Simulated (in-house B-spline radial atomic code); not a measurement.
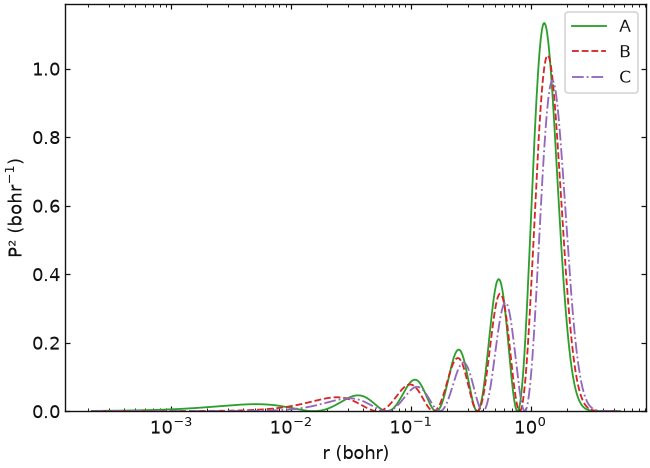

System: U⁹⁺ (Z = 92, 83 electrons), configuration [Xe] 4f14 5d10 6s1 6p4 (open shells shared over both j by 2j + 1). Computed with an in-house B-spline radial code: Dirac-Hartree-Fock, average of configuration, Fermi nucleus, basis-set limit.

The plot shows the radial probability densities P² (large components) of 6p1/2, 6s and 6p3/2.

Q: Which curve belongs to which orbital?

Answer: A is 6s; B is 6p1/2; C is 6p3/2. 6s: outer maximum at 1.30 bohr, ⟨r⟩ = 1.36 bohr, 5 nodes, eigenvalue −169.0 eV; 6p1/2: outer maximum at 1.39 bohr, ⟨r⟩ = 1.46 bohr, 4 nodes, eigenvalue −143.5 eV; 6p3/2: outer maximum at 1.52 bohr, ⟨r⟩ = 1.59 bohr, 4 nodes, eigenvalue −130.0 eV.

The run behind this took 1.2 s (wall time) on one thread (processor not recorded).
